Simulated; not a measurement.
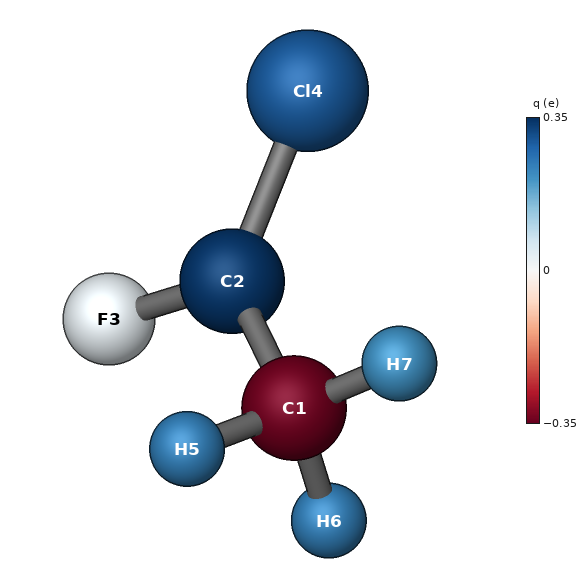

Atoms are coloured by their Mulliken charges. State: charge +1, singlet. The computed structure is the end point of a PBE0-D4/def2-TZVP optimisation. No frequency run is at hand to confirm it as a minimum. Method: RKS PBE0-D4/def2-TZVP.

Question: Which atom carries the highest charge (most positive or least negative)?

Answer: C2 (0.34 e).

Question: And the lowest?

Answer: C1 (−0.34 e).

List the Mulliken charges.

```csv
atom,value (e)
C1,−0.34
C2,0.34
F3,0.03
Cl4,0.29
H5,0.24
H6,0.24
H7,0.21
```

Mulliken values depend strongly on the basis set and can even reverse the polarity of a bond.

Cost: the PBE0-D4/def2-TZVP relaxation behind this (7 atoms in its input) took 84 s of wall time on 2 threads of Arm Neoverse V2. The host was shared, so the time is rough. The program was a development build.
